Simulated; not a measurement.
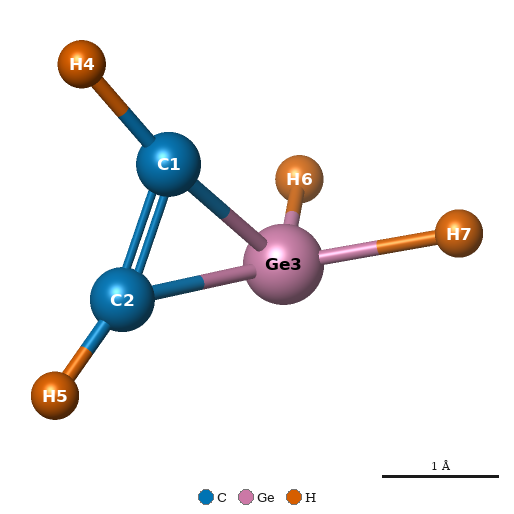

(Drawn from a calculation with the program.)

The view is orthographic, and the bar gives the scale. Geometry: atoms displaced at random (about 0.1 Å) from a stationary point of GFN2-xTB.

Give an XYZ file in the frame of the picture: x to the right, y up, z towards the viewer, origin at the mean of the atomic positions.

```xyz
7
C2H4Ge
C   -0.36   0.56   0.52
C   -0.76  -0.61   0.38
Ge   0.64  -0.31  -0.66
H   -1.11   1.43   1.00
H   -1.34  -1.45   0.69
H    0.78   0.43  -1.74
H    2.16  -0.04  -0.20
```

Cost: the CCSD(T)/def2-TZVPP run behind this (7 atoms in its input) took 1.9 min (wall time) on 4 threads (processor not recorded). The program was a development build.
